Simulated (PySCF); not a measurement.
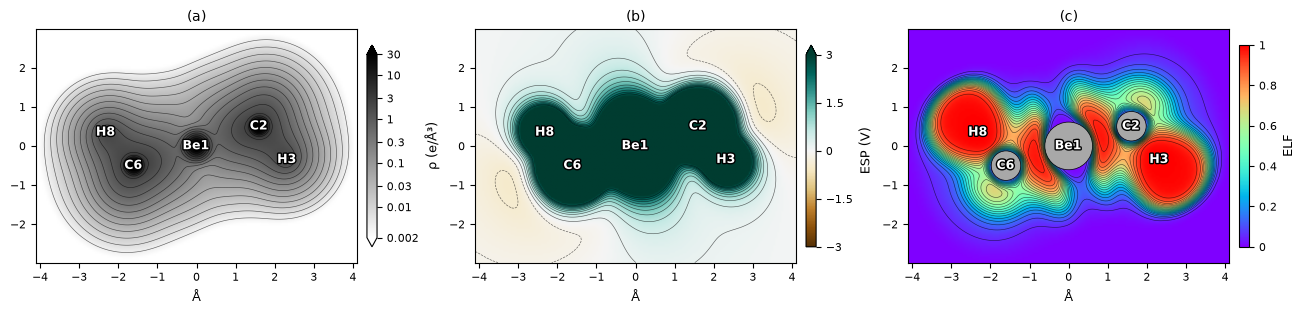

C₂H₆Be (BeMe2). (a) electron density; (b) molecular electrostatic potential; (c) electron localisation function on the plane of atoms Be1, C2 and H3. Grey discs cover the atomic cores in the ELF map.

Geometry: PBE-D3(BJ)/ma-def2-SVP.

These are results of DFT single point, gas phase, functional TPSSh in PySCF, not measurements.

Input

```
{"job": {"kind": "sp", "xc": "TPSSh", "basis": "ma-def2-SVP", "d3": "d3bj", "grid": 3}, "charge": 0, "multiplicity": 1}
Be     0.002524     0.000864    -0.004972
C      0.005440     0.489147     1.603829
H     -0.432819     1.503458     1.739800
H      1.031120     0.530263     2.034459
H     -0.581813    -0.196444     2.255242
C      0.000170    -0.486707    -1.613988
H     -1.028728    -0.607494    -2.021286
H      0.513303    -1.463403    -1.762424
H      0.516796     0.243299    -2.276986
```

Launched as:

```sh
OMP_NUM_THREADS=1 python redox_run.py task.json out
```

> What does the map show?

Atoms in the plane: Be, C and H.
C–Be (1.68 Å): ρ is about 0.99 e/Å³ halfway; the ELF peaks at about 0.95 between the atoms, as expected for a shared but strongly polarised pair.
C–H (1.11 Å): ρ is about 1.8 e/Å³ halfway; the ELF climbs to about 1 towards the hydrogen, as it does in any bond to H; an ordinary covalent bond to hydrogen.
Outside the dense part of the molecule the potential is most negative (−0.5 V) near C2 and C6.

Run time: the PySCF run behind this (9 atoms in its input) took 3.1 s of wall time on one thread of Intel Xeon 6975P-C, with a peak memory of 0.46 GiB. The host was shared with other jobs, which can slow a run.
